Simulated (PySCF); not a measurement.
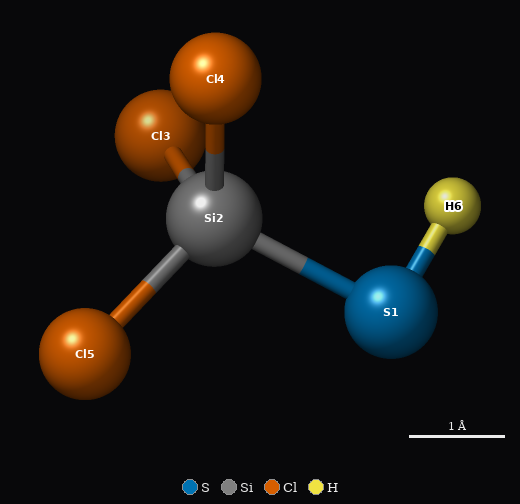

**Figure 1.** The structure as given in the input (ball-and-stick view, seen at a tilt; atoms are numbered from 1 in the order of the input).

**Run report: SiHSCl$_{3}$, NMR shielding calculation**

System: SiHSCl$_{3}$.
Method: GIAO PBE0/pcSseg-1 NMR shielding, non-relativistic, IEF-PCM chloroform (PySCF 2.14.0).

The geometry comes from this level: PBE0-D3(BJ)/def2-SVP. Figures and captions count atoms from 1; the log counts them from 0 in places.

**Input file**
```
{"job": {"xc": "PBE0", "basis": "pcSseg-1", "solvent": "chloroform", "kind": "nmr", "pop": true}, "charge": 0, "multiplicity": 1}
S      1.521132    -0.840996    -0.296879
Si    -0.417324    -0.047304    -0.014739
Cl    -0.724893     1.638952    -1.130836
Cl    -0.785196     0.447216     1.936934
Cl    -1.722371    -1.499632    -0.602924
H      2.131776     0.303754     0.086869
```

The first line tells a small driver script what to run in PySCF; the rest is the geometry in Å.

Launched with:
```bash
OMP_NUM_THREADS=1 python <driver script> task.json out
```

**Log**
```
coarse grid: 8744 points
cycle   1  E = -2068.1927447897  dE =  5.782e-01  |g| = 4.378e-01  |ddm| = 2.531e+00
cycle   2  E = -2068.1607968915  dE =  3.195e-02  |g| = 5.816e-01  |ddm| = 1.155e+00
cycle   3  E = -2068.2479316076  dE = -8.713e-02  |g| = 3.607e-02  |ddm| = 6.581e-01
cycle   4  E = -2068.2482422314  dE = -3.106e-04  |g| = 1.376e-02  |ddm| = 5.234e-02
cycle   5  E = -2068.2482916496  dE = -4.942e-05  |g| = 1.265e-03  |ddm| = 1.684e-02
cycle   6  E = -2068.2482919354  dE = -2.858e-07  |g| = 3.681e-04  |ddm| = 1.670e-03
final grid: 64288 points
cycle   7  E = -2068.2750922041  dE = -2.428e-05  |g| = 5.176e-03  |ddm| = 1.579e-02
cycle   8  E = -2068.2750924298  dE = -2.256e-07  |g| = 3.955e-03  |ddm| = 8.974e-03
cycle   9  E = -2068.2750955758  dE = -3.146e-06  |g| = 5.351e-04  |ddm| = 5.242e-03
cycle  10  E = -2068.2750956489  dE = -7.311e-08  |g| = 5.536e-05  |ddm| = 7.188e-04
cycle  11  E = -2068.2750956495  dE = -6.007e-10  |g| = 2.708e-05  |ddm| = 8.599e-05
```

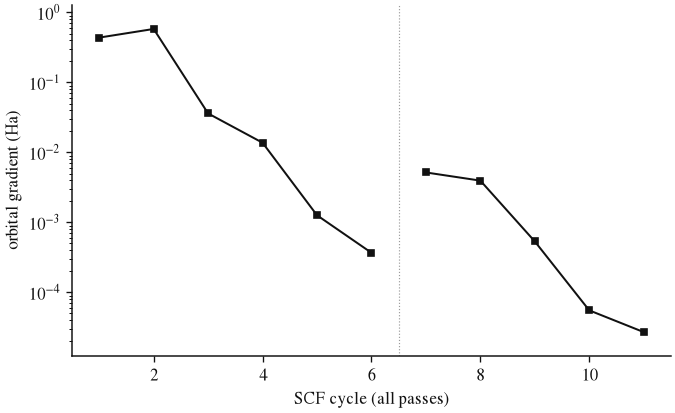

**Figure 2.** Convergence of the self-consistent field: orbital gradient against the SCF cycle. The dotted line marks the change from a coarse to the final integration grid. The first 6 cycles use a coarse grid, the final grid takes over at cycle 7, and the field converges after 11 cycles in all.

```
converged SCF energy = -2068.2750956495

GIAO shielding tensors (ppm)
atom      isotropic    diamagn.    paramagn.     s11        s22        s33       span
  0 S      600.148    1056.537    -456.389    459.354    585.803    755.287    295.933
  1 Si     315.600     874.448    -558.848    281.560    324.600    340.640     59.079
  2 Cl     741.392    1147.561    -406.169    622.526    659.194    942.456    319.931
  3 Cl     740.262    1147.500    -407.239    620.559    657.608    942.618    322.060
  4 Cl     786.503    1147.051    -360.549    672.688    721.396    965.424    292.735
  5 H       28.680      28.069       0.611     21.405     25.759     38.876     17.471
```

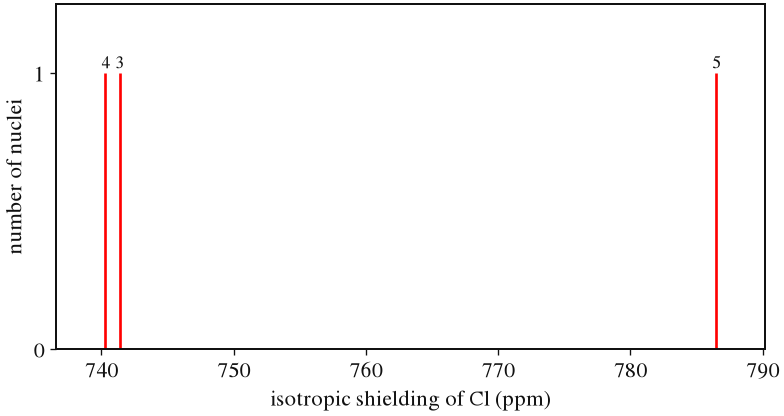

**Figure 3.** Isotropic shieldings of the chlorine nuclei in this fixed geometry, labelled by atom number; shielding grows to the right, so chemical shift grows to the left. The least shielded is Cl4 (740.3 ppm), the most shielded Cl5 (786.5 ppm).

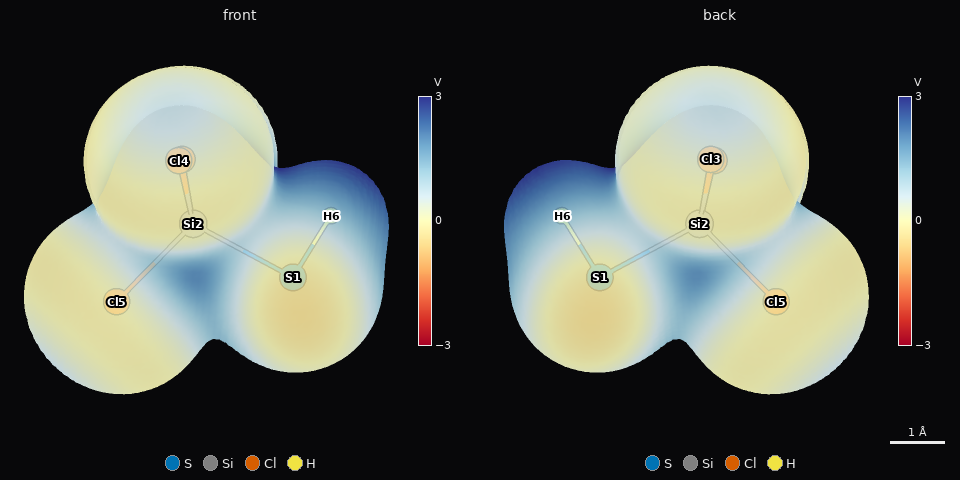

**Figure 4.** The molecular electrostatic potential painted on the density surface at 0.004 e/bohr³, seen face on and from behind; red is negative and blue positive.

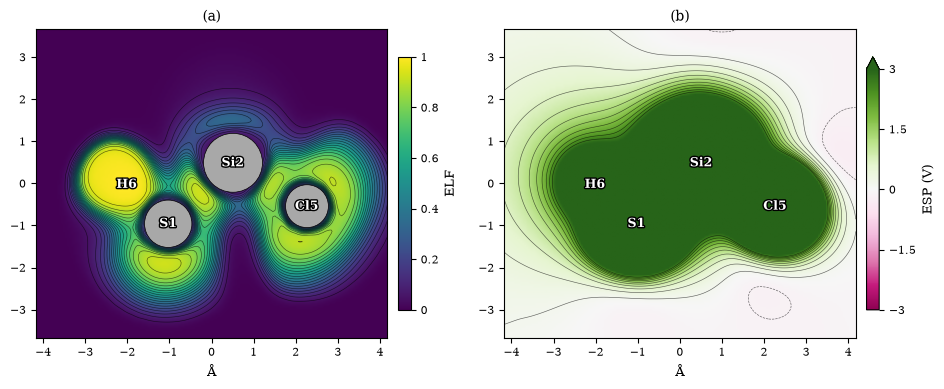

**Figure 5.** (a) ELF; (b) electrostatic potential on the plane of atoms Si2, S1 and H6. Grey discs, where drawn, cover atomic cores. The section cuts through S, Si, Cl and H sites. Si–S (2.11 Å): the ELF peaks at about 0.95 between the atoms, which marks a shared electron pair. S–H (1.35 Å): the ELF climbs to about 1 towards the hydrogen, as it does in any bond to H. The potential has no marked negative region in this plane.

**Key numbers**

| quantity | value |
| --- | --- |
| outcome | converged |
| total energy | −2068.275096 hartree |
| HOMO | −8.23 eV |
| LUMO | −0.64 eV |
| dipole moment | 1.78 D |
| isotropic shielding, S | 600.1 ppm |
| isotropic shielding, Si | 315.6 ppm |
| isotropic shielding, Cl | 740.3 to 786.5 ppm |
| isotropic shielding, H | 28.7 ppm |
| hardware | 1 CPU thread, shared host |
| wall time | 9.4 s |
| peak memory | 0.76 GiB |

Hardware: one thread of Intel Xeon 6975P-C. The machine was shared with other jobs.
